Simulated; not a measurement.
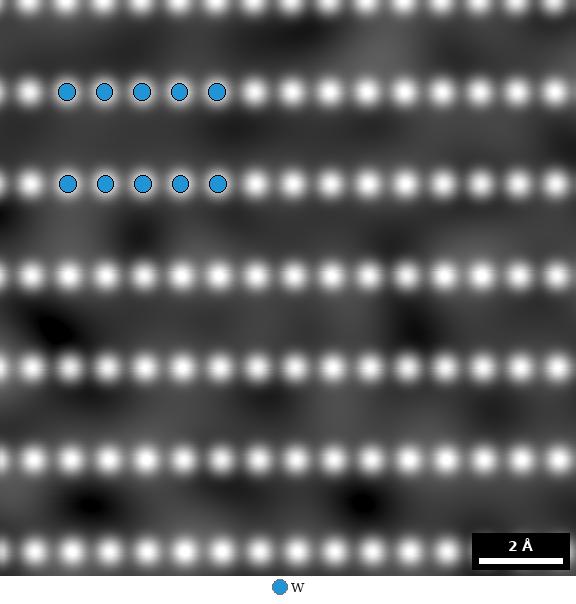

Dark-field STEM-like image of W (Im-3m, No. 229) along [211]. The image is simulated as a sum over atoms of Z^1.8, blurred by a 0.50 Å probe (no channelling). The probe carries 15 % of its weight in a tail 2.5 times as wide. The display is stretched by a gamma of 0.65; percentages refer to the linear signal. A slight drift and the speckle of an amorphous layer were added. Atomic positions: a calculation's starting geometry.

Coloured dots in one corner mark the columns of the model.

Q: Interpret the image.

A: The columns repeat on a rectangular net of 0.91 × 2.23 Å (plane group p2mm). All columns are alike (W). The shortest distance between visible columns is 0.91 Å in projection. Along the beam the structure repeats every 7.74 Å (by the cell; the image doesn't show it).

Run time: the PBE single point behind this took 0.41 s of wall time on 4 threads (processor not recorded). The program was a development build.
